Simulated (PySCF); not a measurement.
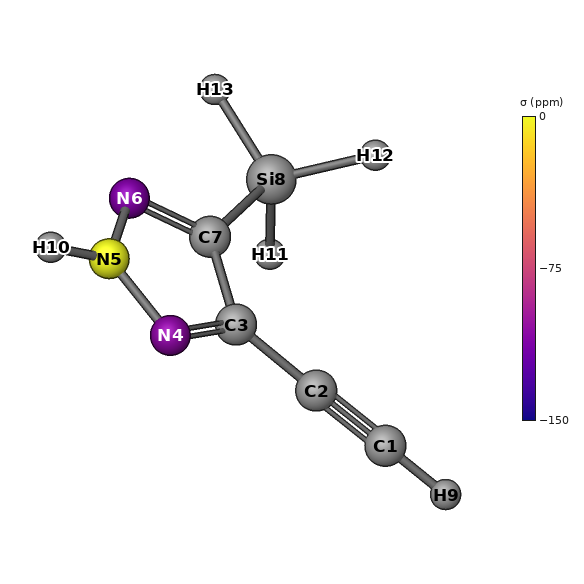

Atoms are coloured by their isotropic NMR shieldings (N only, the others grey). The geometry was computed by an optimisation with GFN2-xTB. No frequency run is at hand to confirm it as a minimum. Properties computed with GIAO PBE0/pcSseg-1 NMR shielding, non-relativistic, gas phase (PySCF 2.14.0).

List the isotropic NMR shieldings of the N atoms.

```csv
atom,σ (ppm)
N4,−105.9
N5,−0.6
N6,−110.6
```

The geometry is semi-empirical. Around Si such bond lengths and angles can be off by a tenth of an ångström or more and by several degrees, and values that hang on the shape move with them.

Run time: the PBE0/pcSseg-1 NMR shielding run behind this (13 atoms in its input) took 21 s (wall time) on one thread of Intel Xeon Platinum 8559C, with a peak memory of 0.74 GiB. The host was shared with other jobs.
